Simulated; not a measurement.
**C4H7FO: molecular dynamics**

Purpose: to follow the molecule's vibrations and see whether its bonds hold. The start is relaxed first. Runs: 189 steps of 0.5 fs under a Langevin thermostat at 1500 K; 260 steps of 0.5 fs at constant energy, with velocities drawn for 300 K. SMILES of the start: C=C(CO)CF.

Program: an electronic-structure code. Level of theory: UKS PBE/STO-3G. These are calculated values, not measurements.

## Step 1: The system as given

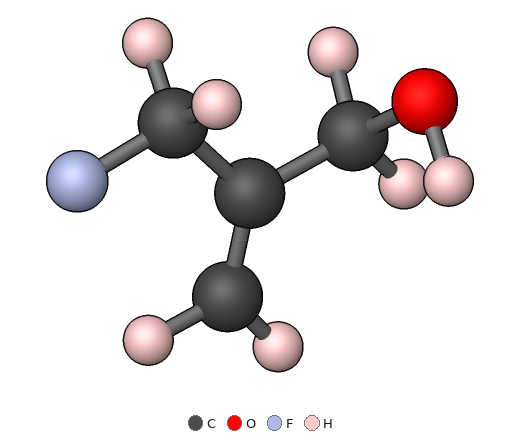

Start, viewed from a chosen angle; carbon dark grey, oxygen red, fluorine light blue, hydrogen pink.

As a file:

```xyz
13

C    -1.3318   -0.2389   -0.8322
C    -0.1764   -0.0195   -0.2806
C     0.4611   -1.0868    0.5144
O     0.7085   -0.6250    1.8614
C     0.6200    1.2477   -0.4483
F    -0.0203    2.1651   -1.2393
H    -1.8161    0.5950   -1.4311
H    -1.8978   -1.1029   -0.7430
H     1.4920   -1.2946    0.1702
H    -0.0753   -2.0213    0.5617
H    -0.2756   -0.4778    2.2221
H     1.6135    1.0585   -0.8635
H     0.7185    1.7658    0.5230
```

## Step 2: Preparing the start

The input, input.yaml:

```yaml
crystal:
  periodic: [false, false, false]
  atoms:
    - { symbol: C, position_ang: [-1.3318, -0.2389, -0.8322] }
    - { symbol: C, position_ang: [-0.1764, -0.0195, -0.2806] }
    - { symbol: C, position_ang: [0.4611, -1.0868, 0.5144] }
    - { symbol: O, position_ang: [0.7085, -0.625, 1.8614] }
    - { symbol: C, position_ang: [0.62, 1.2477, -0.4483] }
    - { symbol: F, position_ang: [-0.0203, 2.1651, -1.2393] }
    - { symbol: H, position_ang: [-1.8161, 0.595, -1.4311] }
    - { symbol: H, position_ang: [-1.8978, -1.1029, -0.743] }
    - { symbol: H, position_ang: [1.492, -1.2946, 0.1702] }
    - { symbol: H, position_ang: [-0.0753, -2.0213, 0.5617] }
    - { symbol: H, position_ang: [-0.2756, -0.4778, 2.2221] }
    - { symbol: H, position_ang: [1.6135, 1.0585, -0.8635] }
    - { symbol: H, position_ang: [0.7185, 1.7658, 0.523] }
magnetization:
  spin_polarized: true
basis:
  gaussian: { orbitals: STO-3G }
hamiltonian:
  xc: pbe
relax:
  f_tol: 0.02
  max_steps: 40
```

The run is started by

```
> dft run input.yaml --threads 1 --pin off --max-ram 2048MiB --backend cpu --events-out ev --progress --plain --runs-dir out
```

What it wrote (excerpt; [...] marks lines left out):

```text
Warning: RAYON_NUM_THREADS=1 ignored (pool sized by the plan → 1); use --threads N
[...]
Functional definition: PBE
[...]
579 factors; integrals over basis functions are off by at most 1.1e-5 eV
[...]
mean field -8893.82844921 eV, -326.8421670552 hartree, gradient 1.8e-5 eV, S^2 0.000000; 0 other end points of the search recorded, 0 dependent functions left out
[...]
reference -8893.82847308 eV, -326.8421679322 hartree; 24, 24 occupied and 13, 13 virtual orbitals, 579 factors
relax step   1: F+E_penalty+E_count = -8893.82844921 eV  Δ(F+E_penalty+E_count) = +0.000e0 eV  max|allowed force component| = 3.826e0 eV/Å  Δτ_max = 0.0000 Å  (25 SCF iters, accepted)
[...]
relax step   3: F+E_penalty+E_count = -8894.53499851 eV  Δ(F+E_penalty+E_count) = -2.156e-2 eV  max|allowed force component| = 3.700e-1 eV/Å  Δτ_max = 0.0614 Å  (30 SCF iters, accepted)
[...]
relax step   5: F+E_penalty+E_count = -8894.55012582 eV  Δ(F+E_penalty+E_count) = -4.329e-3 eV  max|allowed force component| = 6.682e-2 eV/Å  Δτ_max = 0.0427 Å  (30 SCF iters, accepted)
[...]
relax step   7: F+E_penalty+E_count = -8894.55119332 eV  Δ(F+E_penalty+E_count) = -4.345e-4 eV  max|allowed force component| = 1.996e-2 eV/Å  Δτ_max = 0.0148 Å  (30 SCF iters, accepted)
[...]
relax step   9: F+E_penalty+E_count = -8894.55159716 eV  Δ(F+E_penalty+E_count) = -1.037e-4 eV  max|allowed force component| = 2.895e-2 eV/Å  Δτ_max = 0.0143 Å  (30 SCF iters, accepted)
[...]
579 factors; integrals over basis functions are off by at most 2.1e-5 eV
mean field -8894.55164147 eV, -326.8687438804 hartree, gradient 2.2e-5 eV, S^2 0.000000; 1 other end points of the search recorded, 0 dependent functions left out
[...]
reference -8894.55166532 eV, -326.8687447567 hartree; 24, 24 occupied and 13, 13 virtual orbitals, 579 factors
Total energy: -8894.55166532 eV, -326.8687447567 hartree
Atom 0 at    -1.375968    -0.210108    -0.867877 Å, force     0.001720    -0.001731     0.001889 eV/Å
Atom 1 at    -0.160547    -0.038771    -0.314666 Å, force     0.007973     0.005056    -0.000264 eV/Å
Atom 2 at     0.517955    -1.092982     0.595951 Å, force    -0.003009    -0.000823    -0.006081 eV/Å
Atom 3 at     0.639991    -0.632455     1.996924 Å, force     0.000031     0.000564     0.004284 eV/Å
Atom 4 at     0.626067     1.298896    -0.492139 Å, force     0.004765    -0.004699     0.003747 eV/Å
Atom 5 at    -0.118770     2.280694    -1.173686 Å, force    -0.001131     0.000994    -0.000838 eV/Å
Atom 6 at    -1.832875     0.591212    -1.472779 Å, force    -0.001301     0.001008    -0.000159 eV/Å
Atom 7 at    -1.950796    -1.142556    -0.748795 Å, force    -0.002498    -0.001402    -0.000934 eV/Å
Atom 8 at     1.566672    -1.273151     0.256869 Å, force    -0.000654     0.000449     0.000737 eV/Å
Atom 9 at    -0.044469    -2.060102     0.507944 Å, force     0.000174    -0.000377     0.000259 eV/Å
Atom 10 at    -0.361247    -0.485570     2.233671 Å, force     0.000356     0.000334    -0.000445 eV/Å
Atom 11 at     1.586672     1.072768    -1.042327 Å, force    -0.005222     0.000743     0.002568 eV/Å
Atom 12 at     0.927616     1.657425     0.535711 Å, force    -0.001203    -0.000117    -0.004763 eV/Å
Dipole moment:    -0.104125    -0.117438     0.002327 e Å
```

Wall time 36 s (1 thread of Arm Neoverse V2, shared host); peak memory 0.15 GiB.

The steps of the relaxation:

```tsv
step	energy from step 1 (eV)	largest force component (eV/Å)
1	0.0000	3.8259
2	-0.6850	0.7197
3	-0.7065	0.3700
4	-0.7173	0.1967
5	-0.7217	0.0668
6	-0.7223	0.0476
7	-0.7227	0.0200
8	-0.7230	0.0353
9	-0.7231	0.0290
10	-0.7232	0.0080
```

Step 1 is the start.

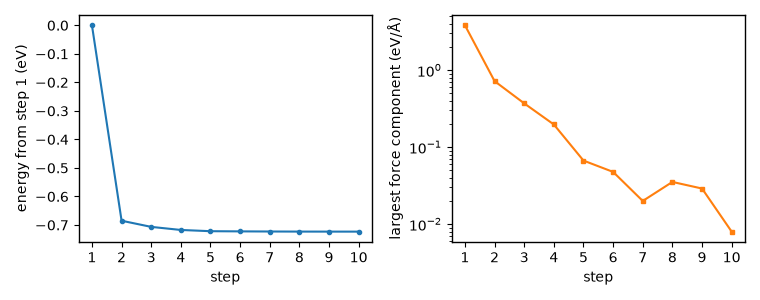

Energy and largest force along the relaxation.

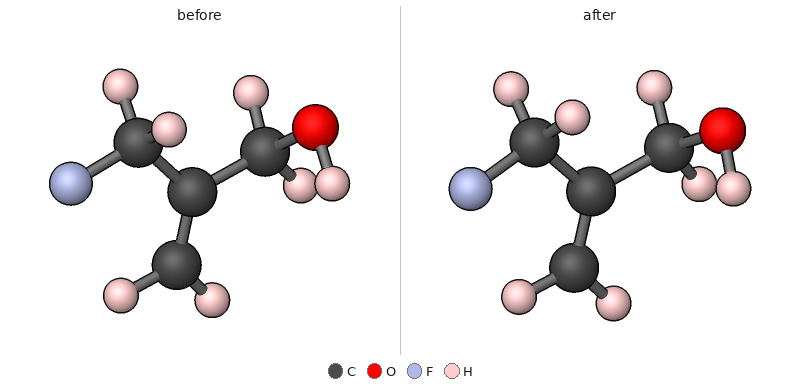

The structure before (left) and after (right), drawn at the same scale.

After: Bond lengths: C1–C2 1.346 Å, C2–C3 1.549 Å, C3–O4 1.480 Å, C2–C5 1.562 Å, C5–F6 1.408 Å, C1–H7 1.103 Å, C1–H8 1.102 Å, C3–H9 1.117 Å, C3–H10 1.122 Å, O4–H11 1.039 Å, C5–H12 1.130 Å, C5–H13 1.130 Å. Angles (14 of 19 angles, heavy atoms first): C1–C2–C3 123.4°, C1–C2–C5 121.1°, C3–C2–C5 115.4°, C2–C3–O4 112.4°, C2–C5–F6 112.7°, C2–C1–H7 120.5°, C2–C1–H8 122.3°, C2–C3–H9 110.0°, C2–C3–H10 108.7°, O4–C3–H9 105.1°, O4–C3–H10 112.6°, C3–O4–H11 100.4°, C2–C5–H12 108.2°, C2–C5–H13 107.6°.

## Step 3: Run 1

189 steps of 0.5 fs under a Langevin thermostat at 1500 K, from the relaxed start.

The input, input.yaml:

```yaml
crystal:
  periodic: [false, false, false]
  atoms:
    - { symbol: C, position_ang: [-1.375968, -0.210108, -0.867877] }
    - { symbol: C, position_ang: [-0.160547, -0.038771, -0.314666] }
    - { symbol: C, position_ang: [0.517955, -1.092982, 0.595951] }
    - { symbol: O, position_ang: [0.639991, -0.632455, 1.996924] }
    - { symbol: C, position_ang: [0.626067, 1.298896, -0.492139] }
    - { symbol: F, position_ang: [-0.11877, 2.280694, -1.173686] }
    - { symbol: H, position_ang: [-1.832875, 0.591212, -1.472779] }
    - { symbol: H, position_ang: [-1.950796, -1.142556, -0.748795] }
    - { symbol: H, position_ang: [1.566672, -1.273151, 0.256869] }
    - { symbol: H, position_ang: [-0.044469, -2.060102, 0.507944] }
    - { symbol: H, position_ang: [-0.361247, -0.48557, 2.233671] }
    - { symbol: H, position_ang: [1.586672, 1.072768, -1.042327] }
    - { symbol: H, position_ang: [0.927616, 1.657425, 0.535711] }
magnetization:
  spin_polarized: true
basis:
  gaussian: { orbitals: STO-3G }
hamiltonian:
  xc: pbe
md:
  timestep: 0.5
  n_steps: 189
  ensemble: nvt_langevin
  temperature: 1500.0
  initial_velocities: maxwell_boltzmann
  seed: 868353
  friction: 0.02
```

The run is started by

```
> dft run input.yaml --threads 1 --pin off --max-ram 2048MiB --backend cpu --events-out ev --progress --plain --runs-dir out
```

What it wrote (excerpt; [...] marks lines left out):

```text
Warning: RAYON_NUM_THREADS=1 ignored (pool sized by the plan → 1); use --threads N
[...]
[... 1 set-up line as earlier in the session ...]
[...]
575 factors; integrals over basis functions are off by at most 1.4e-5 eV
[...]
mean field -8894.55163862 eV, -326.8687437755 hartree, gradient 3.4e-5 eV, S^2 0.000000; 0 other end points of the search recorded, 0 dependent functions left out
[...]
reference -8894.55166242 eV, -326.8687446501 hartree; 24, 24 occupied and 13, 13 virtual orbitals, 575 factors
md step     0: t =     0.00 fs  T =  1384.6 K  F+E_penalty+E_count = -8894.55163862 eV  E_kin = 2.326680 eV  (27 SCF iters)
[...]
md step    23: t =    11.50 fs  T =  1065.9 K  F+E_penalty+E_count = -8893.42907985 eV  E_kin = 1.791136 eV  (31 SCF iters)
[...]
md step    46: t =    23.00 fs  T =   550.2 K  F+E_penalty+E_count = -8893.12326068 eV  E_kin = 0.924597 eV  (30 SCF iters)
[...]
md step    69: t =    34.50 fs  T =   950.6 K  F+E_penalty+E_count = -8893.10733220 eV  E_kin = 1.597447 eV  (32 SCF iters)
[...]
md step    92: t =    46.00 fs  T =  1109.2 K  F+E_penalty+E_count = -8893.08047901 eV  E_kin = 1.863865 eV  (30 SCF iters)
md step    93: t =    46.50 fs  T =  1287.4 K  F+E_penalty+E_count = -8893.11950723 eV  E_kin = 2.163390 eV  (29 SCF iters)
```

## Step 4: The output, continued: dynamics from the start

The log, continued (excerpt; [...] marks lines left out):

```text
md step    94: t =    47.00 fs  T =  1365.9 K  F+E_penalty+E_count = -8893.16166829 eV  E_kin = 2.295252 eV  (29 SCF iters)
[...]
md step   118: t =    59.00 fs  T =  1430.5 K  F+E_penalty+E_count = -8892.39482956 eV  E_kin = 2.403861 eV  (31 SCF iters)
[...]
md step   142: t =    71.00 fs  T =  1133.1 K  F+E_penalty+E_count = -8892.54196484 eV  E_kin = 1.904081 eV  (30 SCF iters)
[...]
md step   166: t =    83.00 fs  T =  1227.9 K  F+E_penalty+E_count = -8890.99882715 eV  E_kin = 2.063393 eV  (29 SCF iters)
[...]
md step   188: t =    94.00 fs  T =  1544.2 K  F+E_penalty+E_count = -8891.87913148 eV  E_kin = 2.594865 eV  (31 SCF iters)
[...]
md step   189: t =    94.50 fs  T =  1789.5 K  F+E_penalty+E_count = -8892.15395955 eV  E_kin = 3.007012 eV  (29 SCF iters)
Total energy: -8892.15398258 eV, -326.7806315413 hartree
[...]
Atom 3 at     0.115763    -0.719733     2.021285 Å, force     1.710596    -2.396224    -3.426455 eV/Å
Atom 4 at    -0.131228     1.675450    -0.286153 Å, force     4.524339     4.314416     0.884170 eV/Å
Atom 5 at    -0.900978     2.394897    -1.274925 Å, force     1.119854    -0.746044     1.900995 eV/Å
Atom 6 at    -1.463404     0.189993    -2.021670 Å, force    -0.526214     1.371542    -0.887884 eV/Å
Atom 7 at    -1.139692    -1.411610    -1.560082 Å, force     0.954647    -1.953316     0.372464 eV/Å
Atom 8 at     1.722850    -0.063675     0.537045 Å, force     2.747189     1.648970     0.758549 eV/Å
Atom 9 at     1.016691    -1.712636     0.313036 Å, force    -1.016304     3.427537     0.148811 eV/Å
Atom 10 at     0.165320     0.234613     2.192826 Å, force    -0.324954     3.887397     1.740421 eV/Å
Atom 11 at     1.134650     1.716937    -0.447547 Å, force    -2.856704     1.236070    -0.367486 eV/Å
Atom 12 at    -0.077499     2.083600     0.869324 Å, force    -1.279138    -0.583164    -2.509557 eV/Å
Dipole moment:     0.187209     0.228714     0.037301 e Å
```

Run time: 11 min. Hardware: 1 thread of Arm Neoverse V2, shared host; peak memory 0.12 GiB.

## Step 5: The trajectory

One step in 14; energies are changes from step 0:

```tsv
time (fs)	T (K)	potential energy change (meV/atom)
0.0	1385	0.0
7.0	762	102.6
14.0	1192	65.2
21.0	697	87.2
28.0	715	102.2
35.0	897	107.1
42.0	1299	93.4
49.0	1413	123.8
56.0	1193	173.8
63.0	1265	167.1
70.0	1248	151.8
77.0	1692	127.9
84.0	1649	206.8
91.0	1571	178.3
94.5	1789	184.4
```

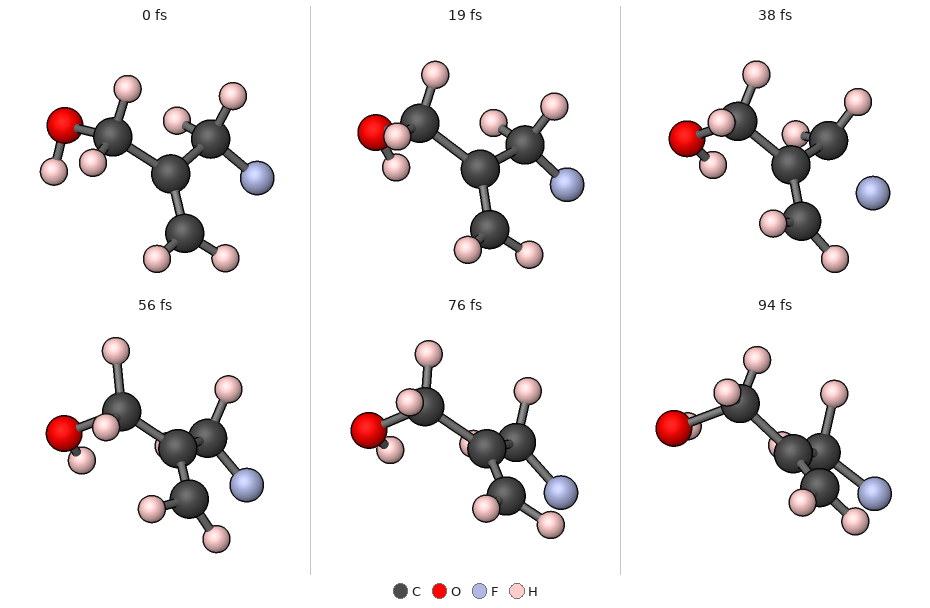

Six frames of the run, seen from a chosen angle. Sticks join atoms within a bonding distance in each frame.

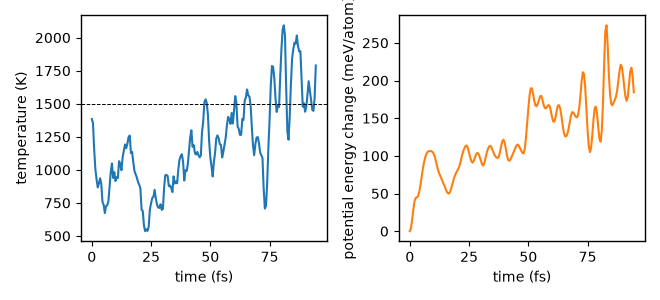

Traces against time; each panel has its own scale. The dashed line is the set temperature.

## Step 6: Positions and forces

Positions (Å) and forces (eV/Å):

```xyz
13
time_fs=12.0 T=1045 dE=1.0445
C    -1.308   -0.359   -0.848   -0.835   -0.294   -0.984
C    -0.089   -0.157   -0.304   -2.435    1.897   -2.122
C     0.609   -1.090    0.574    3.393   -2.124    2.552
O     0.564   -0.573    2.045    0.939   -1.222   -1.693
C     0.516    1.246   -0.545    1.266    2.878   -0.022
F    -0.276    2.396   -1.165    1.366   -3.329    1.708
H    -1.903    0.505   -1.270    0.753   -0.801   -0.008
H    -1.687   -1.384   -1.056   -0.381    0.324    0.733
H     1.743   -1.142    0.371   -1.060    0.256    0.026
H     0.298   -2.200    0.513   -0.390    1.283   -0.012
H    -0.299   -0.048    1.981   -1.291    0.645    0.149
H     1.458    1.116   -1.208   -0.975    0.011    0.527
H     0.934    1.539    0.487   -0.350    0.476   -0.855
13
time_fs=23.5 T=538 dE=1.4694
C    -1.336   -0.495   -0.891    0.387    0.242   -0.292
C    -0.122   -0.179   -0.376    1.846    0.704    1.068
C     0.813   -1.095    0.702    0.227    0.981   -3.778
O     0.389   -0.605    1.954   -1.394    2.078    2.955
C     0.469    1.447   -0.551    2.570   -4.242    0.912
F    -0.350    2.320   -1.140   -2.209    1.473   -1.430
H    -1.849    0.302   -1.490    0.026   -0.474    0.435
H    -1.835   -1.491   -0.844    0.365    0.390    0.027
H     2.020   -1.018    0.542   -2.547    0.276    0.094
H     0.580   -2.200    0.664   -0.059    0.126   -0.570
H    -0.335    0.169    1.733    1.454   -1.493    0.106
H     1.408    1.218   -1.228   -0.824    0.711    1.161
H     0.775    1.861    0.484    0.158   -0.772   -0.689
13
time_fs=35.5 T=912 dE=1.3376
C    -1.261   -0.540   -0.968    2.444   -3.024    2.390
C    -0.096   -0.153   -0.363   -0.126    2.183   -1.505
C     0.751   -1.040    0.551    3.003    1.871    0.816
O     0.267   -0.571    1.936    0.856   -1.314   -0.754
C     0.475    1.404   -0.444   -4.200    0.974   -0.302
F    -0.531    2.305   -1.130    2.105   -2.067    1.231
H    -2.004    0.019   -1.485   -0.836    1.106   -0.838
H    -1.423   -1.649   -0.752   -0.598    1.276   -0.781
H     1.958   -0.677    0.382   -3.206   -1.271    0.596
H     0.724   -2.178    0.443   -0.382    1.000    0.046
H    -0.272    0.249    1.614   -0.193    0.186    0.220
H     1.423    1.454   -0.978    1.105   -0.210   -0.721
H     0.633    1.877    0.585    0.027   -0.711   -0.398
13
time_fs=47.0 T=1366 dE=1.3900
C    -1.099   -0.568   -0.989   -3.416    1.837   -3.324
C    -0.034    0.004   -0.466   -0.021   -2.495    1.449
C     0.659   -0.872    0.511    4.995   -0.119    0.580
O     0.173   -0.608    1.890    1.701   -3.314    0.143
C     0.310    1.420   -0.402    0.844    2.245   -0.026
F    -0.627    2.198   -1.106    0.042    0.685    0.494
H    -1.800    0.139   -1.532    0.486   -0.737    0.209
H    -1.387   -1.619   -1.126    0.436   -0.263    0.723
H     1.904   -0.725    0.448   -3.105   -0.360    0.348
H     0.460   -1.883    0.116    0.090   -0.871    0.877
H    -0.291    0.239    1.742   -1.578    2.717   -0.326
H     1.335    1.523   -0.821    0.585    0.192   -0.817
H     0.566    1.674    0.688   -1.059    0.481   -0.330
13
time_fs=59.0 T=1431 dE=2.1568
C    -1.023   -0.544   -1.193    1.367    4.433    0.387
C     0.000    0.000   -0.507    0.590    1.464    0.831
C     0.697   -0.804    0.522    2.317   -1.572    1.879
O     0.077   -0.717    1.885   -1.599    2.406    0.597
C     0.271    1.529   -0.366   -3.830   -0.232    1.120
F    -0.698    2.146   -1.136   -1.387    1.499   -2.188
H    -1.736    0.185   -1.572   -0.652   -0.368   -0.934
H    -1.119   -1.496   -0.857   -1.675   -4.447    0.043
H     1.885   -0.703    0.666   -2.255    0.161   -0.717
H     0.459   -1.852    0.276    0.708   -0.865   -0.307
H    -0.545    0.212    1.877    1.772   -2.157   -0.384
H     1.242    1.722   -0.829    1.749    0.795    0.850
H    -0.161    1.919    0.709    2.896   -1.116   -1.178
13
time_fs=71.0 T=1133 dE=2.0097
C    -0.976   -0.527   -1.281   -0.232   -0.564   -1.921
C    -0.023    0.068   -0.530    1.329   -1.461    1.786
C     0.750   -0.853    0.603   -1.654    0.293   -1.356
O     0.075   -0.779    1.915   -0.509    1.025   -0.071
C     0.174    1.650   -0.334    1.119   -0.514    1.343
F    -0.825    2.226   -1.220    1.605    0.274    2.150
H    -1.465   -0.176   -2.191   -0.268    2.184   -0.027
H    -1.283   -1.579   -1.413    1.077   -0.711    1.662
H     1.778   -0.498    0.605    1.359    0.811    0.398
H     0.862   -1.955    0.345   -0.651    0.693   -0.189
H    -0.381    0.185    1.835    0.642   -1.106    0.259
H     1.260    2.163   -0.321   -1.545   -1.250   -2.038
H     0.227    1.726    0.891   -2.271    0.328   -1.997
13
time_fs=82.5 T=1293 dE=3.4606
C    -0.932   -0.457   -1.457    5.550   -1.936    7.211
C    -0.049    0.083   -0.445   -2.882    0.220   -2.852
C     0.765   -0.738    0.627   -6.549   -4.455   -1.883
O     0.127   -0.736    1.965    2.905  -11.125   -2.219
C     0.006    1.685   -0.355    0.873    0.361    1.275
F    -0.864    2.295   -1.208   -1.846    0.546   -2.611
H    -1.450    0.222   -2.079   -1.402    0.606   -1.503
H    -0.888   -1.584   -1.175   -1.311    1.527   -2.214
H     1.668   -0.325    0.627    6.254    2.470    0.350
H     0.878   -1.912    0.182   -0.459    3.357    1.803
H    -0.104    0.103    2.144   -2.375   10.180    1.369
H     1.106    2.060   -0.785   -1.785   -0.681    2.406
H    -0.548    2.071    0.691    3.027   -1.069   -1.133
13
time_fs=94.5 T=1789 dE=2.3977
C    -0.814   -0.406   -1.412   -0.380    1.833    1.717
C    -0.178    0.239   -0.375   -1.040   -6.017   -1.192
C     0.783   -0.527    0.602   -3.634   -6.023    0.861
O     0.116   -0.720    2.021    1.711   -2.396   -3.426
C    -0.131    1.675   -0.286    4.524    4.314    0.884
F    -0.901    2.395   -1.275    1.120   -0.746    1.901
H    -1.463    0.190   -2.022   -0.526    1.371   -0.888
H    -1.140   -1.412   -1.560    0.955   -1.953    0.372
H     1.723   -0.064    0.537    2.747    1.649    0.758
H     1.017   -1.713    0.313   -1.016    3.428    0.149
H     0.165    0.235    2.193   -0.325    3.887    1.740
H     1.135    1.717   -0.448   -2.857    1.236   -0.367
H    -0.077    2.084    0.869   -1.279   -0.583   -2.510
```

Reading of run 1. Against a set 1500 K the second half averages 1434 K with a spread of 294 K. The bonds all hold.

## Step 7: Run 2

260 steps of 0.5 fs at constant energy, with velocities drawn for 300 K, from the relaxed start.

input.yaml, as its differences from that of step 3:

```diff
@@ -24,7 +24,6 @@
   timestep: 0.5
-  n_steps: 189
-  ensemble: nvt_langevin
-  temperature: 1500.0
+  n_steps: 260
+  ensemble: nve
+  temperature: 300.0
   initial_velocities: maxwell_boltzmann
-  seed: 868353
-  friction: 0.02
+  seed: 268853
```

The run is started by

```
> dft run input.yaml --threads 1 --pin off --max-ram 2048MiB --backend cpu --events-out ev --progress --plain --runs-dir out
```

What it wrote (excerpt; [...] marks lines left out):

```text
Warning: RAYON_NUM_THREADS=1 ignored (pool sized by the plan → 1); use --threads N
[...]
[... 1 set-up line as earlier in the session ...]
[...]
575 factors; integrals over basis functions are off by at most 1.4e-5 eV
[...]
mean field -8894.55163862 eV, -326.8687437755 hartree, gradient 3.4e-5 eV, S^2 0.000000; 0 other end points of the search recorded, 0 dependent functions left out
[...]
reference -8894.55166242 eV, -326.8687446501 hartree; 24, 24 occupied and 13, 13 virtual orbitals, 575 factors
md step     0: t =     0.00 fs  T =   300.0 K  F+E_penalty+E_count = -8894.55163862 eV  E_kin = 0.426558 eV  conserved = -8894.12508062 eV  (27 SCF iters)
[...]
md step    19: t =     9.50 fs  T =   201.6 K  F+E_penalty+E_count = -8894.41080299 eV  E_kin = 0.286647 eV  conserved = -8894.12415568 eV  (28 SCF iters)
[...]
md step    38: t =    19.00 fs  T =   173.2 K  F+E_penalty+E_count = -8894.36960612 eV  E_kin = 0.246335 eV  conserved = -8894.12327105 eV  (25 SCF iters)
[...]
md step    57: t =    28.50 fs  T =   138.6 K  F+E_penalty+E_count = -8894.31968848 eV  E_kin = 0.197059 eV  conserved = -8894.12262940 eV  (25 SCF iters)
[...]
md step    76: t =    38.00 fs  T =   171.4 K  F+E_penalty+E_count = -8894.36632032 eV  E_kin = 0.243702 eV  conserved = -8894.12261864 eV  (25 SCF iters)
md step    77: t =    38.50 fs  T =   171.1 K  F+E_penalty+E_count = -8894.36588568 eV  E_kin = 0.243269 eV  conserved = -8894.12261628 eV  (25 SCF iters)
```

[end of part 1 of 2]
